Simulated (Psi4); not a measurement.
# PBE/6-31G(d) (spherical functions) run of C4H6O2 (methyl acrylate)

What is the energy change on altering one bond length of C4H6O2 (methyl acrylate) at PBE/6-31G* (spherical functions)? 

Program for the calculation: Psi4 1.11.

4 further runs of the same task are left out: 3 that didn't finish, 1 set aside as unsound or not needed.

## 1. The system as given

C4H6O2 has 12 atoms, charge 0, and is taken as a singlet. As SMILES, `C=CC(=O)OC`. The shape is that of a PBE0-D4/def2-TZVP optimisation. This is one conformer, not always the lowest.

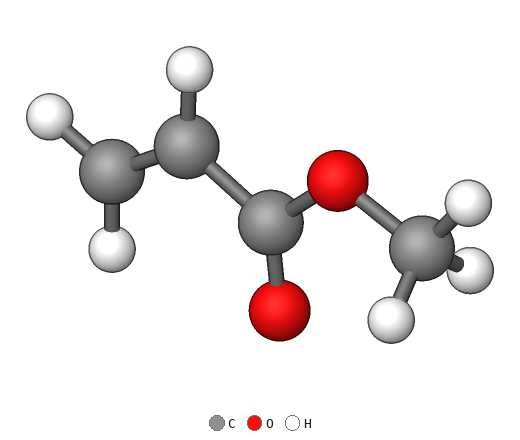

Viewed from a chosen angle; carbon grey, oxygen red, hydrogen white.

## 2. Energy and forces at PBE/6-31G(d) (spherical functions)

input.dat reads:

```
memory 1.6 GB

molecule mol {
  C
  C 1 1.325483
  C 2 1.478302 1 120.54962
  O 3 1.203378 2 125.78177 1 -0.02447
  O 3 1.340807 4 123.54472 2 179.99543
  C 5 1.422506 3 115.11199 4 0.00559
  H 1 1.084479 2 120.08615 3 0.01049
  H 1 1.083116 7 118.31838 2 -179.99542
  H 2 1.083754 1 122.47064 8 -0.00057
  H 6 1.091037 5 110.59856 3 60.11018
  H 6 1.08772 10 110.51664 5 -116.98374
  H 6 1.091087 11 110.51587 10 120.33865
  symmetry c1
  no_reorient
  no_com
}

set globals {
  basis                6-31G*
  puream               true
  e_convergence        1e-09
  d_convergence        1e-08
  scf_type             pk
  dft_radial_points    99
  dft_spherical_points 590
}

result, w = gradient("pbe", return_wfn=True)
oeprop(w, "MAYER_INDICES", "LOWDIN_CHARGES", "DIPOLE")
print_variables()
```

Started as:

```
psi4 -i input.dat -o output.dat -n 1
```

output.dat:

```text
Psi4 1.11 release

gradient() will perform analytic gradient computation.

   => Loading Basis Set <=

    Name: 6-31G*
    Role: ORBITAL
    Keyword: BASIS

         ---------------------------------------------------------
                                   SCF
                              RKS Reference
                        1 Threads,   1525 MiB Core
         ---------------------------------------------------------

  ==> Geometry <==

    Molecular point group: c1
    Full point group: C1

    Geometry (in Angstrom), charge = 0, multiplicity = 1:

       Center              X                  Y                   Z               Mass
    ------------   -----------------  -----------------  -----------------  -----------------
         C           -0.000097564779     1.198213156989    -2.155061995374    12.000000000000
         C           -0.000097564779     1.198213156989    -0.829578995374    12.000000000000
         C           -0.000097564779    -0.074884696827    -0.078181192734    12.000000000000
[... 8 lines of this table left out ...]
         H           -0.887209213851    -1.614500429863     1.864640043926     1.007825032230

  Running in c1 symmetry.

  Rotational constants: A =      0.34750  B =      0.07845  C =      0.06478 [cm^-1]
  Rotational constants: A =  10417.73762  B =   2351.83564  C =   1942.04311 [MHz]
  Nuclear repulsion =  228.790826095105643

  Charge       = 0
  Multiplicity = 1
  Electrons    = 46
  Nalpha       = 23
  Nbeta        = 23

  ==> Algorithm <==

  SCF Algorithm Type is PK.
  DIIS enabled.
  MOM disabled.
  Fractional occupation disabled.
  Guess Type is SAD.
  Energy threshold   = 1.00e-09
  Density threshold  = 1.00e-08
  Integral threshold = 1.00e-12

  ==> Primary Basis <==

  Basis Set: 6-31G*
    Blend: 6-31G*
    Number of shells: 48
    Number of basis functions: 96
    Number of Cartesian functions: 102
    Spherical Harmonics?: true
    Max angular momentum: 2

  ==> DFT Potential <==

   => LibXC <=

    Version 7.1.2

   => Composite Functional: PBE <=

    PBE GGA Exchange-Correlation Functional

    Deriv               =              1
    GGA                 =           TRUE
    Meta                =          FALSE

    Exchange Hybrid     =          FALSE
    MP2 Hybrid          =          FALSE

   => Exchange Functionals <=

    1.0000     XC_GGA_X_PBE

   => Correlation Functionals <=

    1.0000     XC_GGA_C_PBE

   => LibXC Density Thresholds  <==

    XC_GGA_C_PBE:  1.00E-12
    XC_GGA_X_PBE:  1.00E-15

   => Molecular Quadrature <=

    Radial Scheme          =       TREUTLER
    Pruning Scheme         =           NONE
    Nuclear Scheme         =       TREUTLER

    Blocking Scheme        =         OCTREE
    BS radius alpha        =              1
    Pruning alpha          =              1
    Radial Points          =             99
    Spherical Points       =            590
    Total Points           =         654553
    Total Blocks           =           4598
    Max Points             =            256
    Max Functions          =             94
    Weights Tolerance      =       1.00E-15

  ==> Integral Setup <==

  Using in-core PK algorithm.
   Calculation information:
      Number of atoms:                  12
      Number of AO shells:              48
      Number of primitives:            114
      Number of atomic orbitals:       102
      Number of basis functions:        96

      Integral cutoff                 1.00e-12
      Number of threads:                 1

  Performing in-core PK
  Using 21682992 doubles for integral storage.
  We computed 604655 shell quartets total.
  Whereas there are 692076 unique shell quartets.

  ==> DiskJK: Disk-Based J/K Matrices <==

    J tasked:                  Yes
    K tasked:                   No
    wK tasked:                  No
    Memory [MiB]:              648
    Schwarz Cutoff:          1E-12

  Cached 33.3% of DFT collocation blocks in 0.462 [GiB].

  Minimum eigenvalue in the overlap matrix is 3.1105892925E-03.
  Reciprocal condition number of the overlap matrix is 6.5773091508E-04.
    Using symmetric orthogonalization.

  ==> Pre-Iterations <==

  SCF Guess: Superposition of Atomic Densities via on-the-fly atomic UHF (no occupation information).

   -------------------------
    Irrep   Nso     Nmo
   -------------------------
     A         96      96
   -------------------------
    Total      96      96
   -------------------------

  ==> Iterations <==

                        Total Energy        Delta E     RMS |[F,P]|

   @RKS iter SAD:  -305.54304467496058   -3.05543e+02   0.00000e+00
   @RKS iter   1:  -305.69606906936127   -1.53024e-01   9.36680e-03 DIIS/ADIIS
   @RKS iter   2:  -305.26538798835099    4.30681e-01   1.39386e-02 DIIS/ADIIS
   @RKS iter   3:  -305.99464969263192   -7.29262e-01   4.99645e-03 DIIS/ADIIS
   @RKS iter   4:  -306.08689449570102   -9.22448e-02   1.42258e-03 DIIS/ADIIS
   @RKS iter   5:  -306.09295181456747   -6.05732e-03   6.28673e-04 DIIS/ADIIS
   @RKS iter   6:  -306.09438290981217   -1.43110e-03   1.23858e-04 DIIS/ADIIS
   @RKS iter   7:  -306.09443234674643   -4.94369e-05   5.36322e-05 DIIS
   @RKS iter   8:  -306.09444484831141   -1.25016e-05   2.27299e-05 DIIS
   @RKS iter   9:  -306.09444723558363   -2.38727e-06   5.34692e-06 DIIS
   @RKS iter  10:  -306.09444735982180   -1.24238e-07   6.43294e-07 DIIS
   @RKS iter  11:  -306.09444736193529   -2.11350e-09   2.07125e-07 DIIS
   @RKS iter  12:  -306.09444736212924   -1.93950e-10   5.83349e-08 DIIS
   @RKS iter  13:  -306.09444736214436   -1.51203e-11   1.19786e-08 DIIS
   @RKS iter  14:  -306.09444736214527   -9.09495e-13   1.32971e-09 DIIS
  Energy and wave function converged.

  ==> Post-Iterations <==

   Electrons on quadrature grid:
      Ntotal   =   45.9999996531 ; deviation = -3.469e-07

    Orbital Energies [Eh]
    ---------------------

    Doubly Occupied:

       1A    -18.810551     2A    -18.746676     3A    -10.002707
       4A     -9.935827     5A     -9.902646     6A     -9.900969
       7A     -1.013746     8A     -0.923703     9A     -0.720082
[... 4 lines of this table left out ...]
      22A     -0.247583    23A     -0.219957

    Virtual:

      24A     -0.068949    25A      0.054823    26A      0.090201
      27A      0.091482    28A      0.107982    29A      0.121284
      30A      0.134431    31A      0.148141    32A      0.168364
[... 20 lines of this table left out ...]
      93A      2.736764    94A      2.889134    95A      3.069759
      96A      3.102273

    Final Occupation by Irrep:
              A
    DOCC [    23 ]
    NA   [    23 ]
    NB   [    23 ]

  @RKS Final Energy:  -306.09444736214527

   => Energetics <=

    Nuclear Repulsion Energy =            228.7908260951056434
    One-Electron Energy =                -869.7526033557003302
    Two-Electron Energy =                 375.6359588757417214
    DFT Exchange-Correlation Energy =     -40.7686289772923303
    Empirical Dispersion Energy =           0.0000000000000000
    VV10 Nonlocal Energy =                  0.0000000000000000
    Total Energy =                       -306.0944473621452744

Computation Completed

Properties will be evaluated at   0.000000,   0.000000,   0.000000 [a0]

Properties computed using the SCF density matrix

 Multipole Moments:

 ------------------------------------------------------------------------------------
     Multipole            Electronic (a.u.)      Nuclear  (a.u.)        Total (a.u.)
 ------------------------------------------------------------------------------------

 L = 1.  Multiply by 2.5417464519 to convert [e a0] to [Debye]
 Dipole X            :         -0.0006485            0.0009856            0.0003370
 Dipole Y            :         -0.1113673            0.5638579            0.4524906
 Dipole Z            :         -0.7213191            1.0752548            0.3539358
 Magnitude           :                                                    0.5744723

 ------------------------------------------------------------------------------------

	total time  =         33 seconds =       0.55 minutes

         ------------------------------------------------------------
                                   SCF GRAD
         ------------------------------------------------------------

  ==> Geometry <==

    Molecular point group: c1
    Full point group: C1

    Geometry (in Angstrom), charge = 0, multiplicity = 1:

       Center              X                  Y                   Z               Mass
    ------------   -----------------  -----------------  -----------------  -----------------
         C           -0.000097564779     1.198213156989    -2.155061995374    12.000000000000
         C           -0.000097564779     1.198213156989    -0.829578995374    12.000000000000
         C           -0.000097564779    -0.074884696827    -0.078181192734    12.000000000000
[... 8 lines of this table left out ...]
         H           -0.887209213851    -1.614500429863     1.864640043926     1.007825032230

  Nuclear repulsion =  228.790826095105643

  ==> Basis Set <==

  Basis Set: 6-31G*
    Blend: 6-31G*
    Number of shells: 48
    Number of basis functions: 96
    Number of Cartesian functions: 102
    Spherical Harmonics?: true
    Max angular momentum: 2

  ==> DirectJKGrad: Integral-Direct SCF Gradients <==

    Gradient:                    1
    J tasked:                  Yes
    K tasked:                   No
    wK tasked:                  No
    Integrals threads:           1
    Schwarz Cutoff:          1E-12

  ==> DFT Potential <==

   => LibXC <=

    Version 7.1.2

   => Composite Functional: PBE <=

    PBE GGA Exchange-Correlation Functional

    Deriv               =              1
    GGA                 =           TRUE
    Meta                =          FALSE

    Exchange Hybrid     =          FALSE
    MP2 Hybrid          =          FALSE

   => Exchange Functionals <=

    1.0000     XC_GGA_X_PBE

   => Correlation Functionals <=

    1.0000     XC_GGA_C_PBE

   => LibXC Density Thresholds  <==

    XC_GGA_C_PBE:  1.00E-12
    XC_GGA_X_PBE:  1.00E-15

   => Molecular Quadrature <=

    Radial Scheme          =       TREUTLER
    Pruning Scheme         =           NONE
    Nuclear Scheme         =       TREUTLER

    Blocking Scheme        =         OCTREE
    BS radius alpha        =              1
    Pruning alpha          =              1
    Radial Points          =             99
    Spherical Points       =            590
    Total Points           =         654553
    Total Blocks           =           4598
    Max Points             =            256
    Max Functions          =             94
    Weights Tolerance      =       1.00E-15

  -Total Gradient:
     Atom            X                  Y                   Z
    ------   -----------------  -----------------  -----------------
       1        0.000007577245    -0.000951899047     0.013355594757
       2       -0.000009956795    -0.000621964495    -0.013855831229
       3        0.000015365874    -0.022438687057     0.000970147855
[... 8 lines of this table left out ...]
      12        0.005929371406     0.004830846605     0.001153717287

	total time  =         10 seconds =       0.17 minutes

Properties will be evaluated at   0.000000,   0.000000,   0.000000 [a0]
OEProp: No title given, name of density matrix used for the following properties is 'SCF density'

 Multipole Moments:

 ------------------------------------------------------------------------------------
     Multipole            Electronic (a.u.)      Nuclear  (a.u.)        Total (a.u.)
 ------------------------------------------------------------------------------------

 L = 1.  Multiply by 2.5417464519 to convert [e a0] to [Debye]
 Dipole X            :         -0.0006485            0.0009856            0.0003370
 Dipole Y            :         -0.1113673            0.5638579            0.4524906
 Dipole Z            :         -0.7213191            1.0752548            0.3539358
 Magnitude           :                                                    0.5744723

 ------------------------------------------------------------------------------------
  Lowdin Charges: (a.u.)
   Center  Symbol    Alpha    Beta     Spin     Total
       1     C     3.10706  3.10706  0.00000 -0.21411
       2     C     3.08495  3.08495  0.00000 -0.16990
       3     C     2.95623  2.95623  0.00000  0.08754
[... 8 lines of this table left out ...]
      12     H     0.43130  0.43130  0.00000  0.13741

  Total alpha = 23.00000, Total beta = 23.00000, Total charge =  0.00000

  Mayer Bond Indices:

  Irrep: 1 Size: 12 x 12

                 1                   2                   3                   4                   5

    1     0.00000000000000     1.90597909281592     0.03100396292099     0.05763682625340     0.02964503573069
    2     1.90597909281592     0.00000000000000     1.03600160521719     0.00125050878550     0.00434031398755
    3     0.03100396292099     1.03600160521719     0.00000000000000     1.88911967793797     1.05083551489016
[... 8 lines of this table left out ...]
   12     0.00151984398687     0.00075229132592     0.00241684076667     0.01407071328586     0.00411661415090

                 6                   7                   8                   9                  10

    1     0.00343746681474     0.91155613450336     0.92496469890239    -0.01293606728770     0.00150828278674
    2     0.01671451341206    -0.00410709106002     0.00009968737085     0.91277477345199     0.00076152831501
    3     0.01358150775460     0.00239834531035     0.01028420900488     0.00069371765466     0.00240291239159
[... 8 lines of this table left out ...]
   12     0.92542578226993     0.00001662119356     0.00000020065931     0.00010204872032    -0.01147195718035

                11                  12

    1     0.00029838260773     0.00151984398687
    2     0.00061684161562     0.00075229132592
    3     0.00816164891507     0.00241684076667
[... 8 lines of this table left out ...]
   12    -0.01058652075389     0.00000000000000

  Atomic Valences:

 #  #
 Irrep: 1
      1:    3.854613660035134
      2:    3.875184065237578
      3:    4.046899942764102
      4:    2.142150094889186
      5:    2.095514560076543
      6:    3.765728099253827
      7:    0.939087908513775
      8:    0.933480214045388
      9:    0.933079475408079
     10:    0.926417254864042
     11:    0.928007417139384
     12:    0.926362478425114

  Variable Map:
  ----------------------------------------------------------------------------
  "CURRENT ENERGY"              =>    -306.094447362145
  "CURRENT REFERENCE ENERGY"    =>    -306.094447362145
  "DD SOLVATION ENERGY"         =>       0.000000000000
  "DFT FUNCTIONAL TOTAL ENERGY" =>    -306.094447362145
  "DFT TOTAL ENERGY"            =>    -306.094447362145
  "DFT VV10 ENERGY"             =>       0.000000000000
  "DFT XC ENERGY"               =>     -40.768628977292
  "GRID ELECTRONS ALPHA"        =>      22.999999826555
  "GRID ELECTRONS BETA"         =>      22.999999826555
  "GRID ELECTRONS TOTAL"        =>      45.999999653109
  "NUCLEAR REPULSION ENERGY"    =>     228.790826095106
  "ONE-ELECTRON ENERGY"         =>    -869.752603355700
  "PCM POLARIZATION ENERGY"     =>       0.000000000000
  "PE ENERGY"                   =>       0.000000000000
  "SCF ITERATION ENERGY"        =>    -306.094447362145
  "SCF ITERATIONS"              =>      14.000000000000
  "SCF TOTAL ENERGY"            =>    -306.094447362145
  "TWO-ELECTRON ENERGY"         =>     375.635958875742
  "XC GRID RADIAL POINTS"       =>      99.000000000000
  "XC GRID SPHERICAL POINTS"    =>     590.000000000000
  "XC GRID TOTAL POINTS"        =>  654553.000000000000

  Array Variable Map:
  ----------------------------------------------------------------------------
  "CURRENT DIPOLE"              =>       0.000337042244 ... 0.353935774590 1 by 3
  "CURRENT GRADIENT"            =>       0.000007577245 ... 0.001153717287 12 by 3
  "DFT TOTAL GRADIENT"          =>       0.000007577245 ... 0.001153717287 12 by 3
  "DIPOLE"                      =>       0.000337042244 ... 0.353935774590 1 by 3
  "SCF DIPOLE"                  =>       0.000337042244 ... 0.353935774590 1 by 3
  "SCF TOTAL ENERGIES"          =>    -305.543044674961 ... -306.094447362145 1 by 15
  "SCF TOTAL GRADIENT"          =>       0.000007577245 ... 0.001153717287 12 by 3

    Psi4 run time: 0:00:43.16
```

Run time: 45 s. Hardware: 1 thread of Intel Xeon Platinum 8488C (Sapphire Rapids), shared host; peak memory 0.9 GiB.

(Part 1 of 2 ends here.)
